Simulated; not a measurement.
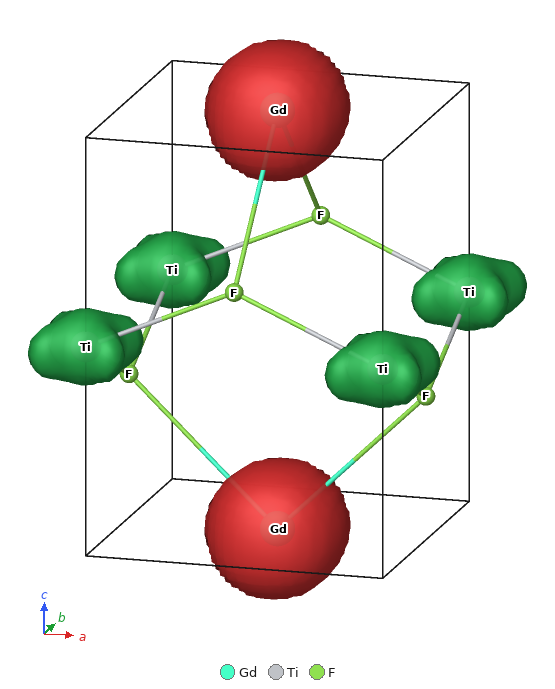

Figure 1: GdTiF$_{2}$. Isosurfaces of the spin density (up minus down) at +0.3 (green) and −0.3 e/Å³ (red), seen slightly off an axis. Sticks mark near contacts.

Space group P-4m2; a structure generated by program, which may or may not match a known phase; spin-polarised.

Level of theory: DFT PBE, scalar-relativistic, plane waves, PAW.

The density is the valence pseudo-density of a PAW calculation; it isn't the true density close to the nuclei.

Q: Which atoms carry the moments, and with what signs?

A: The largest spin moments sit on Gd: −6.9 μB in one cell of 4 atoms, with smaller moments on other sites: Ti (up to +0.62 μB): parallel main moments, as they must be, since the calculation's own cell holds one magnetic site. The cell of the calculation (4 atoms) carries 6.4 μB of net spin moment.

The run behind this (4 atoms in its input, 2 SCF iterations) needed 5.6 min (wall time) on one thread of Intel Xeon at 2.5 GHz (Skylake/Cascade Lake), with a peak memory of 0.79 GiB. The host was shared, and the program was a development build.
